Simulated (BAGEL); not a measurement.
**B3LYP/6-31G(d) (density fitting with cc-pvqz-jkfit, spherical functions) run of C5H11N (piperidine)**

What is the energy change on altering one bond length of C5H11N (piperidine) at B3LYP/6-31G* (density fitting with cc-pvqz-jkfit, spherical functions)? 

The calculation is run with BAGEL 1.2.2.

2 further runs of the same task are left out: 2 set aside as unsound or not needed. Runs told in other sessions of the task aren't counted.

### 1 The system as given

C5H11N: 17 atoms, total charge 0, spin state singlet. SMILES: `C1CCNCC1`. The shape is that of a PBE0-D4/def2-TZVP optimisation. This is one conformer, not always the lowest.

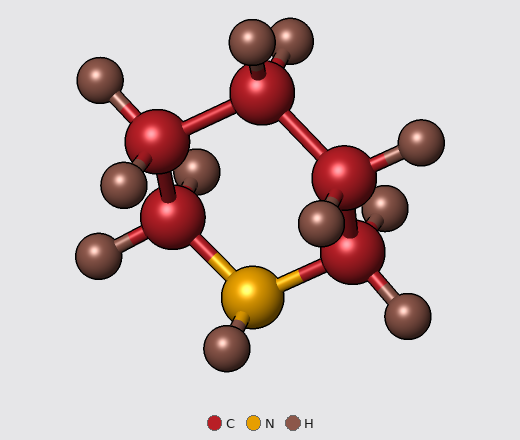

The structure, seen from a chosen angle (carbon red, nitrogen amber, hydrogen brown).

### 2 A single-point energy at B3LYP/6-31G(d) (density fitting with cc-pvqz-jkfit, spherical functions)

File input.json:

```json
{ "bagel" : [

{
  "title" : "molecule",
  "basis" : "6-31gs.json",
  "df_basis" : "cc-pvqz-jkfit",
  "angstrom" : "true",
  "geometry" : [
    { "atom" : "C", "xyz" : [      -0.190750,      -0.176300,       1.321270 ] },
    { "atom" : "C", "xyz" : [       1.169220,      -0.390370,       0.669850 ] },
    { "atom" : "C", "xyz" : [       1.005110,      -0.783020,      -0.794540 ] },
    { "atom" : "N", "xyz" : [       0.186370,       0.136340,      -1.566050 ] },
    { "atom" : "C", "xyz" : [      -1.105980,       0.371390,      -0.945270 ] },
    { "atom" : "C", "xyz" : [      -1.024620,       0.809280,       0.513210 ] },
    { "atom" : "H", "xyz" : [      -0.075900,       0.168430,       2.352960 ] },
    { "atom" : "H", "xyz" : [      -0.719550,      -1.136930,       1.370390 ] },
    { "atom" : "H", "xyz" : [       1.738960,      -1.157360,       1.204750 ] },
    { "atom" : "H", "xyz" : [       1.753400,       0.536900,       0.729330 ] },
    { "atom" : "H", "xyz" : [       1.978800,      -0.876380,      -1.283390 ] },
    { "atom" : "H", "xyz" : [       0.531520,      -1.771960,      -0.849800 ] },
    { "atom" : "H", "xyz" : [       0.675930,       1.017760,      -1.672120 ] },
    { "atom" : "H", "xyz" : [      -1.650320,       1.108120,      -1.542510 ] },
    { "atom" : "H", "xyz" : [      -1.676560,      -0.564520,      -1.007450 ] },
    { "atom" : "H", "xyz" : [      -2.030410,       0.903850,       0.935610 ] },
    { "atom" : "H", "xyz" : [      -0.565230,       1.804790,       0.563770 ] }
  ]
},

{
  "title" : "ks",
  "xc_func" : "b3lyp"
},

{
  "title" : "print",
  "file" : "orbitals.molden",
  "orbitals" : "true"
}

]}
```

The basis set 6-31G* is read from a file made from the Basis Set Exchange's data (not shown).

The run is started by

```sh
$ BAGEL_NUM_THREADS=1 BAGEL input.json > input.out
```

Log:

```text
* using 1 threads per process

  ===============================================================
  ===============================================================

  *** Geometry ***

  { "atom" : "C", "xyz" : [     -0.360465,     -0.333159,      2.496838 ] },
  { "atom" : "C", "xyz" : [      2.209506,     -0.737692,      1.265833 ] },
  { "atom" : "C", "xyz" : [      1.899383,     -1.479693,     -1.501463 ] },
  { "atom" : "N", "xyz" : [      0.352188,      0.257645,     -2.959406 ] },
  { "atom" : "C", "xyz" : [     -2.089999,      0.701825,     -1.786301 ] },
  { "atom" : "C", "xyz" : [     -1.936251,      1.529318,      0.969826 ] },
  { "atom" : "H", "xyz" : [     -0.143430,      0.318287,      4.446450 ] },
  { "atom" : "H", "xyz" : [     -1.359752,     -2.148486,      2.589662 ] },
  { "atom" : "H", "xyz" : [      3.286158,     -2.187093,      2.276648 ] },
  { "atom" : "H", "xyz" : [      3.313446,      1.014594,      1.378234 ] },
  { "atom" : "H", "xyz" : [      3.739390,     -1.656118,     -2.425256 ] },
  { "atom" : "H", "xyz" : [      1.004427,     -3.348519,     -1.605889 ] },
  { "atom" : "H", "xyz" : [      1.277323,      1.923288,     -3.159849 ] },
  { "atom" : "H", "xyz" : [     -3.118653,      2.094043,     -2.914921 ] },
  { "atom" : "H", "xyz" : [     -3.168239,     -1.066788,     -1.903805 ] },
  { "atom" : "H", "xyz" : [     -3.836919,      1.708029,      1.768047 ] },
  { "atom" : "H", "xyz" : [     -1.068130,      3.410559,      1.065371 ] },

  Number of auxiliary basis functions:     1197

  Since a DF basis is specified, we compute 2- and 3-index integrals:
    o Being stored without compression. Storage requirement is 0.108 GB

  Number of basis functions:      106
  Number of electrons      :       48

    * METHOD: MOLECULE                             4.65

  *** Kohn-Sham DFT ***

    * Removing 39287 points whose weight is below 1.00e-10
    * Grid points: 214115

  === Nuclear Repulsion ===
   260.0089049812

       - DIIS with orbital gradients will be used.

  === KS iteration (b3lyp / 6-31gs.json) ===
      0       -205.11776633          0.15711014           1.68
      1       -201.22204227          0.11408850           1.73
      2       -165.49232246          0.22340786           1.81
      3       -228.08473018          0.15318044           2.05
      4       -232.78055060          0.13084559           2.19
      5       -242.59335153          0.10928217           2.19
      6       -240.69351943          0.11637746           1.79
      7       -203.62535914          0.15118919           1.87
      8       -235.68328043          0.12396958           2.25
      9       -251.49185576          0.02133893           2.20
     10       -251.82139631          0.00956139           2.23
     11       -251.88285120          0.00436289           2.13
     12       -251.89206442          0.00290898           1.83
     13       -251.89853344          0.00029353           1.91
     14       -251.89858530          0.00015165           2.23
     15       -251.89860158          0.00002893           2.17
     16       -251.89860221          0.00000477           1.96
     17       -251.89860222          0.00000133           2.01
     18       -251.89860222          0.00000066           1.61
     19       -251.89860222          0.00000014           1.60
     20       -251.89860222          0.00000004           1.99
     21       -251.89860222          0.00000001           2.16
    * SCF iteration converged.

    * Permanent dipole moment:
           (   -0.096357,    -0.225020,    -0.373744) a.u.

    * METHOD: KS                                  46.74

    * METHOD: PRINT                                0.03

  ===============================================================
```

Wall time 52 s (1 thread of Intel Xeon Platinum 8259CL at 2.50GHz (Skylake/Cascade Lake), shared host); peak memory 1 GiB.

### 3 The distorted shape

File input.json:

```json
{ "bagel": [

{
  "title": "molecule",
  "basis": "6-31gs.json",
  "df_basis": "cc-pvqz-jkfit",
  "angstrom": true,
  "geometry": [
    { "atom": "C", "xyz": [      -0.361681,       0.053809,       1.160791 ] },
    { "atom": "C", "xyz": [       0.998289,      -0.160261,       0.509371 ] },
    { "atom": "C", "xyz": [       0.834179,      -0.552911,      -0.955019 ] },
    { "atom": "N", "xyz": [       0.015439,       0.366449,      -1.726529 ] },
    { "atom": "C", "xyz": [      -1.276911,       0.601499,      -1.105749 ] },
    { "atom": "C", "xyz": [      -1.195551,       1.039389,       0.352731 ] },
    { "atom": "H", "xyz": [      -0.246831,       0.398539,       2.192481 ] },
    { "atom": "H", "xyz": [      -0.890481,      -0.906821,       1.209911 ] },
    { "atom": "H", "xyz": [       1.738960,      -1.157360,       1.204750 ] },
    { "atom": "H", "xyz": [       1.582469,       0.767009,       0.568851 ] },
    { "atom": "H", "xyz": [       1.807869,      -0.646271,      -1.443869 ] },
    { "atom": "H", "xyz": [       0.360589,      -1.541851,      -1.010279 ] },
    { "atom": "H", "xyz": [       0.504999,       1.247869,      -1.832599 ] },
    { "atom": "H", "xyz": [      -1.821251,       1.338229,      -1.702989 ] },
    { "atom": "H", "xyz": [      -1.847491,      -0.334411,      -1.167929 ] },
    { "atom": "H", "xyz": [      -2.201341,       1.133959,       0.775131 ] },
    { "atom": "H", "xyz": [      -0.736161,       2.034899,       0.403291 ] }
  ]
},

{ "title": "ks", "xc_func": "b3lyp" },

{ "title": "print", "file": "orbitals.molden", "orbitals": true }

]}
```

The basis set 6-31G* is read from a file made from the Basis Set Exchange's data (not shown).

The run is started by

```sh
$ BAGEL_NUM_THREADS=1 BAGEL input.json > input.out
```

Log:

```text
* using 1 threads per process

  ===============================================================
  ===============================================================

  *** Geometry ***

  { "atom" : "C", "xyz" : [     -0.683478,      0.101684,      2.193577 ] },
  { "atom" : "C", "xyz" : [      1.886493,     -0.302849,      0.962572 ] },
  { "atom" : "C", "xyz" : [      1.576370,     -1.044850,     -1.804724 ] },
  { "atom" : "N", "xyz" : [      0.029175,      0.692488,     -3.262667 ] },
  { "atom" : "C", "xyz" : [     -2.413012,      1.136668,     -2.089563 ] },
  { "atom" : "C", "xyz" : [     -2.259264,      1.964161,      0.666565 ] },
  { "atom" : "H", "xyz" : [     -0.466443,      0.753130,      4.143189 ] },
  { "atom" : "H", "xyz" : [     -1.682765,     -1.713643,      2.286400 ] },
  { "atom" : "H", "xyz" : [      3.286158,     -2.187093,      2.276648 ] },
  { "atom" : "H", "xyz" : [      2.990433,      1.449437,      1.074973 ] },
  { "atom" : "H", "xyz" : [      3.416377,     -1.221275,     -2.728517 ] },
  { "atom" : "H", "xyz" : [      0.681414,     -2.913676,     -1.909151 ] },
  { "atom" : "H", "xyz" : [      0.954310,      2.358131,     -3.463110 ] },
  { "atom" : "H", "xyz" : [     -3.441666,      2.528886,     -3.218183 ] },
  { "atom" : "H", "xyz" : [     -3.491252,     -0.631945,     -2.207066 ] },
  { "atom" : "H", "xyz" : [     -4.159932,      2.142872,      1.464785 ] },
  { "atom" : "H", "xyz" : [     -1.391143,      3.845402,      0.762110 ] },

  Number of auxiliary basis functions:     1197

  Since a DF basis is specified, we compute 2- and 3-index integrals:
    o Being stored without compression. Storage requirement is 0.108 GB

  Number of basis functions:      106
  Number of electrons      :       48

    * METHOD: MOLECULE                             4.43

  *** Kohn-Sham DFT ***

    * Removing 38849 points whose weight is below 1.00e-10
    * Grid points: 214553

  === Nuclear Repulsion ===
   258.6689410884

       - DIIS with orbital gradients will be used.

  === KS iteration (b3lyp / 6-31gs.json) ===
      0       -205.10523892          0.15667544           2.35
      1       -201.63626834          0.11240349           2.33
      2       -169.66170339          0.22690467           2.30
      3       -226.36435787          0.14978828           2.16
      4       -238.30731226          0.12379808           2.14
      5       -242.60077057          0.10108189           2.18
      6       -245.87545470          0.08791154           2.19
      7       -231.93514009          0.12238259           2.17
      8       -250.64331604          0.03701266           2.08
      9       -251.65705042          0.01633236           1.89
     10       -251.83013082          0.00650330           1.76
     11       -251.85924742          0.00240507           1.74
     12       -251.86371349          0.00049142           1.77
     13       -251.86389217          0.00017486           1.77
     14       -251.86391347          0.00005661           1.77
     15       -251.86391494          0.00003871           1.84
     16       -251.86391607          0.00000317           1.89
     17       -251.86391607          0.00000292           2.23
     18       -251.86391608          0.00000072           1.96
     19       -251.86391608          0.00000027           2.15
     20       -251.86391608          0.00000006           2.09
     21       -251.86391608          0.00000001           2.25
     22       -251.86391608          0.00000001           2.26
    * SCF iteration converged.

    * Permanent dipole moment:
           (    0.044165,    -0.349033,    -0.267738) a.u.

    * METHOD: KS                                  50.87

    * METHOD: PRINT                                0.05

  ===============================================================
```

It took 56 s on 1 thread of Intel Xeon Platinum 8259CL at 2.50GHz (Skylake/Cascade Lake), shared host; peak memory 1 GiB.

### 4 Results

Level: B3LYP/6-31G* (density fitting with cc-pvqz-jkfit, spherical functions).

```
                                                         quantity          value
                                        first shape: total energy  -251.89860 Eh
                                       first shape: dipole moment         1.14 D
                                         first shape: HOMO energy       -5.63 eV
                                         first shape: LUMO energy        2.28 eV
                                       first shape: HOMO–LUMO gap        7.91 eV
                                    distorted shape: total energy  -251.86392 Eh
                                   distorted shape: dipole moment         1.12 D
                                     distorted shape: HOMO energy       -5.76 eV
                                     distorted shape: LUMO energy        1.45 eV
                                   distorted shape: HOMO–LUMO gap        7.21 eV
energy change with the C2–H9 bond stretched from 1.095 to 1.423 Å       0.944 eV
```

In words: With the C2–H9 bond stretched from 1.095 to 1.423 Å the energy rises by 0.94 eV (91.1 kJ/mol). The first shape isn't relaxed at this level, so the change isn't measured from a minimum.
